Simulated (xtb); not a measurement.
## Frequency calculation, with input and output: C$_{3}$H$_{8}$AlN (part 2 of 2)

Continued. System: C$_{3}$H$_{8}$AlN. Method: GFN2-xTB (xtb 6.7.1 later snapshot). The geometry was optimised with GFN2-xTB. The settings are looser than a standard set-up, so the numbers are not reference values.

Geometry of the input (Å):
```
C  -1.1352  -0.0143  2.0279
C  -0.3334  -0.6634  1.4067
C  0.6086  -1.3101  0.5336
Al 0.8484  -0.2890  -1.2166
N  -0.4082  1.2954  -0.8167
H  -1.8231  0.4568  2.6658
H  1.5627  -1.4115  1.0724
H  0.2550  -2.3355  0.3476
H  0.1486  -0.8590  -2.4900
H  2.1854  0.4877  -1.4286
H  0.0646  2.1927  -0.7439
H  -0.7911  1.0551  0.1103
H  -1.1823  1.3952  -1.4685
```

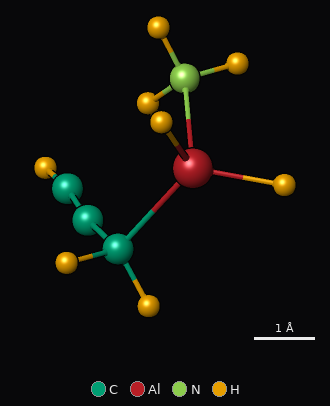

The structure as given in the input (ball-and-stick view, seen at a tilt). Sticks mark near contacts.

**The program's output, continued**
```
 ---------------------------------------------------------------------------
     1   6      3.967 --     2      2.777     6      0.973
     2   6      3.973 --     1      2.777     3      1.081
     3   6      3.893 --     2      1.081     7      0.900     8      0.899
                             4      0.864
     4  13      3.422 --     9      0.872    10      0.872     3      0.864
                             5      0.536
     5   7      3.370 --    13      0.938    11      0.938    12      0.891
                             4      0.536
     6   1      0.998 --     1      0.973
     7   1      0.997 --     3      0.900
Molecule has no symmetry elements
It seems to be the C1 point group
     8   1      0.997 --     3      0.899
     9   1      0.957 --     4      0.872
    10   1      0.957 --     4      0.872
    11   1      0.958 --     5      0.938
    12   1      0.951 --     5      0.891
    13   1      0.958 --     5      0.938
 ---------------------------------------------------------------------------

Topologies differ in total number of bonds
Writing topology from bond orders to xtbtopo.mol

molecular dipole:
                 x           y           z       tot (Debye)
 q only:       -0.748       1.132       0.043
   full:       -1.009       1.263       0.370       4.214
molecular quadrupole (traceless):
                xx          xy          yy          xz          yz          zz
 q only:       -0.945      -3.517       6.671       4.483      -2.714      -5.726
  q+dip:       -1.066      -5.215       7.376       3.781      -2.700      -6.310
   full:       -1.461      -6.952       8.963       3.954      -3.015      -7.503

           -------------------------------------------------
          |               Frequency Printout                |
           -------------------------------------------------
 projected vibrational frequencies (cm⁻¹)
eigval :       -0.00    -0.00    -0.00     0.00     0.00     0.00
eigval :      -64.53    89.41   114.42   191.34   215.79   257.93
eigval :      289.01   328.33   376.99   438.71   451.44   509.28
eigval :      565.11   588.51   616.63   654.24   772.74   997.55
eigval :     1070.66  1092.77  1217.77  1410.11  1458.26  1472.74
eigval :     1711.80  1717.16  2235.97  2865.65  2887.50  3117.09
eigval :     3380.66  3398.40  3406.88
 reduced masses (amu)
    1:      4.01    2:      4.20    3:      6.04    4:      5.71    5:      4.10    6:      5.98
    7:      1.66    8:      1.30    9:      4.79   10:      3.52   11:      1.07   12:      1.52
   13:      1.82   14:      7.82   15:      4.22   16:      1.19   17:      1.19   18:      2.17
   19:      1.37   20:      1.19   21:      1.18   22:      1.29   23:      1.15   24:      3.19
   25:      1.20   26:      1.54   27:      1.17   28:      1.10   29:      1.06   30:      1.06
   31:      1.06   32:      1.03   33:      6.27   34:      1.09   35:      1.05   36:      1.07
   37:      1.15   38:      1.06   39:      1.08
 IR intensities (km·mol⁻¹)
    1:      3.19    2:      0.68    3:      0.42    4:      1.07    5:      4.73    6:      0.59
    7:     12.49    8:      5.25    9:      7.84   10:     13.11   11:      7.72   12:      1.83
   13:      2.66   14:      2.30   15:      8.47   16:     21.54   17:     23.94   18:      9.84
   19:    239.17   20:     91.88   21:     13.16   22:    444.95   23:    656.57   24:     22.90
   25:      8.14   26:    104.21   27:    260.28   28:      4.21   29:     46.93   30:     32.04
   31:    511.55   32:    230.86   33:    104.94   34:     47.77   35:     30.25   36:    232.63
   37:      1.47   38:     29.25   39:     18.50
 Raman intensities (Ä⁴*amu⁻¹)
    1:      0.00    2:      0.00    3:      0.00    4:      0.00    5:      0.00    6:      0.00
    7:      0.00    8:      0.00    9:      0.00   10:      0.00   11:      0.00   12:      0.00
   13:      0.00   14:      0.00   15:      0.00   16:      0.00   17:      0.00   18:      0.00
   19:      0.00   20:      0.00   21:      0.00   22:      0.00   23:      0.00   24:      0.00
   25:      0.00   26:      0.00   27:      0.00   28:      0.00   29:      0.00   30:      0.00
   31:      0.00   32:      0.00   33:      0.00   34:      0.00   35:      0.00   36:      0.00
   37:      0.00   38:      0.00   39:      0.00
 output can be read by thermo (or use thermo option).
 writing <g98.out> molden fake output.
 recommended (thermochemical) frequency scaling factor: 1.0
           -------------------------------------------------
          |             Thermodynamic Functions             |
           -------------------------------------------------

c1  symmetry found (for desy threshold:  0.10E+00) used in thermo

          ...................................................
          :                      SETUP                      :
          :.................................................:
          :  # frequencies                          32      :
          :  # imaginary freq.                       1      :
          :  linear?                             false      :
          :  only rotor calc.                    false      :
          :  symmetry                               c1      :
          :  rotational number                       1      :
          :  scaling factor                  1.0000000      :
          :  rotor cutoff                   50.0000000 cm⁻¹ :
          :  imag. cutoff                  -20.0000000 cm⁻¹ :
          :.................................................:

    mode    ω/cm⁻¹     T·S(HO)/kcal·mol⁻¹    T·S(FR)/kcal·mol⁻¹   T·S(vib)
   ------------------------------------------------------------------------
       1     89.41    -1.09510 ( 91.09%)    -0.88407 (  8.91%)    -1.07630
       2    114.42    -0.95185 ( 96.48%)    -0.81106 (  3.52%)    -0.94689
       3    191.34    -0.66034 ( 99.54%)    -0.65884 (  0.46%)    -0.66033
       4    215.79    -0.59455 ( 99.71%)    -0.62323 (  0.29%)    -0.59463
       5    257.93    -0.49963 ( 99.86%)    -0.57041 (  0.14%)    -0.49973
       6    289.01    -0.44119 ( 99.91%)    -0.53671 (  0.09%)    -0.44127
   ------------------------------------------------------------------------

   temp. (K)  partition function   enthalpy   heat capacity  entropy
                                   cal/mol     cal/K/mol   cal/K/mol   J/K/mol
 298.15  VIB   89.1                 3639.899     24.278     21.052
         ROT  0.159E+06              888.727      2.981     26.781
         INT  0.142E+08             4528.626     27.258     47.833
         TR   0.240E+26             1481.212      4.968     39.237
         TOT                        6009.8384    32.2265    87.0691   364.2970

       T/K    H(0)-H(T)+PV         H(T)/Eh          T*S/Eh         G(T)/Eh
   ------------------------------------------------------------------------
    298.15    0.957729E-02    0.100478E+00    0.413693E-01    0.591088E-01
   ------------------------------------------------------------------------

         :::::::::::::::::::::::::::::::::::::::::::::::::::::
         ::                  THERMODYNAMIC                  ::
         :::::::::::::::::::::::::::::::::::::::::::::::::::::
         :: total free energy         -14.357774936497 Eh   ::
         ::.................................................::
         :: total energy              -14.416883724263 Eh   ::
         :: zero point energy           0.090900823397 Eh   ::
         :: G(RRHO) w/o ZPVE           -0.031792035631 Eh   ::
         :: G(RRHO) contrib.            0.059108787766 Eh   ::
         :::::::::::::::::::::::::::::::::::::::::::::::::::::
imag cut-off (cm-1) :    5.00
 found            1  significant imaginary frequency
 writing imag mode distorted coords to xtbhess.xyz
 for further optimization.

           -------------------------------------------------
          | TOTAL ENERGY              -14.416883724263 Eh   |
          | TOTAL ENTHALPY            -14.316405613767 Eh   |
          | TOTAL FREE ENERGY         -14.357774936497 Eh   |
          | GRADIENT NORM               0.000141852945 Eh/α |
          | HOMO-LUMO GAP               5.344204750923 eV   |
           -------------------------------------------------

------------------------------------------------------------------------
------------------------------------------------------------------------
 total:
 *  cpu-time:     0 d,  0 h,  0 min,  0.571 sec
 * ratio c/w:     1.000 speedup
 SCF:
 *  cpu-time:     0 d,  0 h,  0 min,  0.010 sec
 * ratio c/w:     1.000 speedup
 analytical hessian:
 *  cpu-time:     0 d,  0 h,  0 min,  0.549 sec
 * ratio c/w:     1.000 speedup
```

**File vibspectrum**
```
$vibrational spectrum
#  mode     symmetry     wave number   IR intensity    selection rules
#                         cm**(-1)      (km*mol⁻¹)        IR
     1                      -0.00         0.00000          -
     2                      -0.00         0.00000          -
     3                      -0.00         0.00000          -
     4                       0.00         0.00000          -
     5                       0.00         0.00000          -
     6                       0.00         0.00000          -
     7        a            -64.53        12.48694         YES
     8        a             89.41         5.24927         YES
     9        a            114.42         7.84149         YES
    10        a            191.34        13.11081         YES
    11        a            215.79         7.71937         YES
    12        a            257.93         1.82970         YES
    13        a            289.01         2.65585         YES
    14        a            328.33         2.29584         YES
    15        a            376.99         8.47179         YES
    16        a            438.71        21.53579         YES
    17        a            451.44        23.93725         YES
    18        a            509.28         9.84159         YES
    19        a            565.11       239.16824         YES
    20        a            588.51        91.88153         YES
    21        a            616.63        13.15656         YES
    22        a            654.24       444.95032         YES
    23        a            772.74       656.57253         YES
    24        a            997.55        22.89884         YES
    25        a           1070.66         8.13592         YES
    26        a           1092.77       104.20922         YES
    27        a           1217.77       260.28185         YES
    28        a           1410.11         4.21092         YES
    29        a           1458.26        46.93099         YES
    30        a           1472.74        32.04365         YES
    31        a           1711.80       511.55366         YES
    32        a           1717.16       230.86193         YES
    33        a           2235.97       104.93696         YES
    34        a           2865.65        47.77193         YES
    35        a           2887.50        30.25014         YES
    36        a           3117.09       232.62545         YES
    37        a           3380.66         1.47139         YES
    38        a           3398.40        29.25261         YES
    39        a           3406.88        18.50165         YES
$end
```

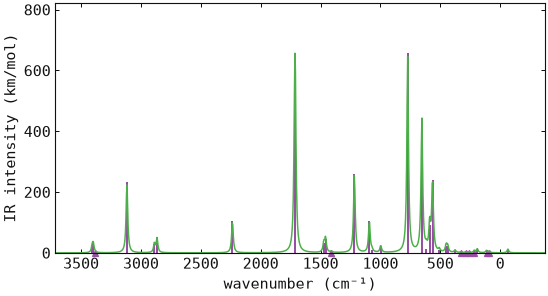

Harmonic infrared spectrum, unscaled: sticks (degenerate modes added up, dark ones marked on the axis) with a Lorentzian envelope of 16 cm⁻¹ full width, scaled to the tallest stick; imaginary modes are drawn at negative wavenumbers. 33 modes from 65i to 3407 cm⁻¹, 1 imaginary beyond 8i (65i cm⁻¹): not a clean minimum; so soft a mode can be a shallow saddle, an incomplete relaxation or noise of the force constants. The strongest line is at 773 cm⁻¹ (657 km/mol).

**Summary**

```tsv
quantity	value
outcome	converged
electrons treated	28
total energy	−14.416884 hartree
dispersion energy	−0.007791 hartree
basis functions	34
HOMO	−9.50 eV
LUMO	−4.16 eV
zero-point energy	0.090901 hartree
dipole moment	4.22 D
wavenumbers, lowest and highest	65i and 3407 cm⁻¹
hardware	1 thread of Arm Neoverse N1, 16 GiB of memory available, shared host
wall time	0.59 s
peak memory	0.073 GiB
```

**Remarks**

Settings noted for this run: method = gfn2-xtb; task = frequencies; x = {"hess_step": 0.1}; geo = {"prev": "A"}. These settings are looser than, or depart from, a standard set-up, so the numbers are not reference values for this system.
